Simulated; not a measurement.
# Neighbours in LaP, shell by shell

LaP in the cubic space group Pm3̄m; a = 3.641 Å. This is the relaxed structure, by PBE.

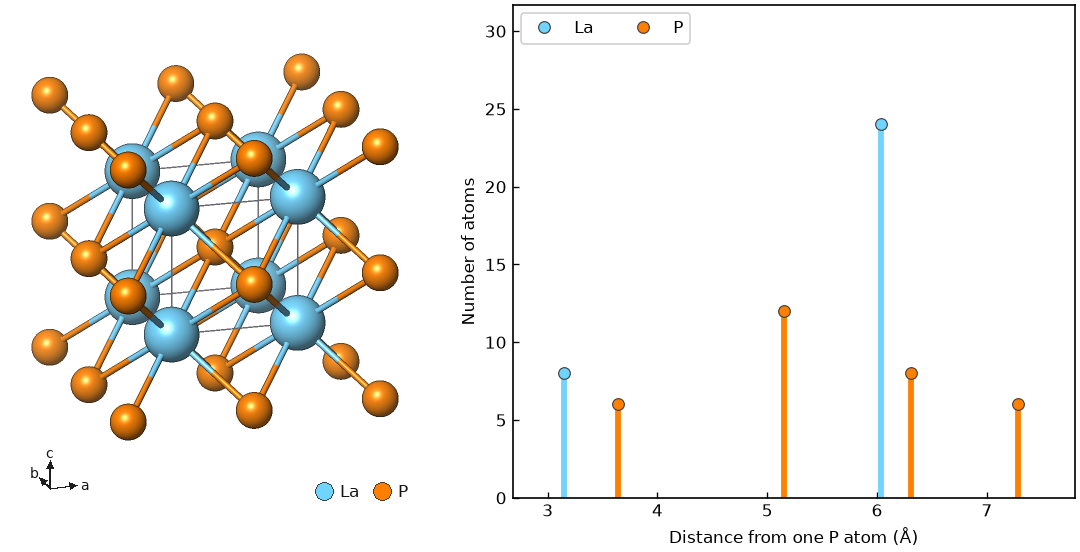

Counting outward from one P, the atoms come in shells: 8 La at 3.15 Å, 6 P at 3.64 Å, 12 P at 5.15 Å and 24 La at 6.04 Å. A pair distribution function has its peaks at these distances, each broadened by the atoms' motion. The nearest other P atoms lie 3.64 Å away, 1.15 times as far as the first shell.

```
distance (Å)  element  atoms
       3.153       La      8
       3.641        P      6
       5.149        P     12
       6.038       La     24
       6.307        P      8
       7.282        P      6
```

The structure was constructed for the calculation and doesn't come from an experiment.

The run (cell relaxation, PBE, LaP, 2 atoms, k-mesh 10×10×10, cutoff 420 eV) took 3.2 s on 4 threads of Arm Neoverse V2, shared host.
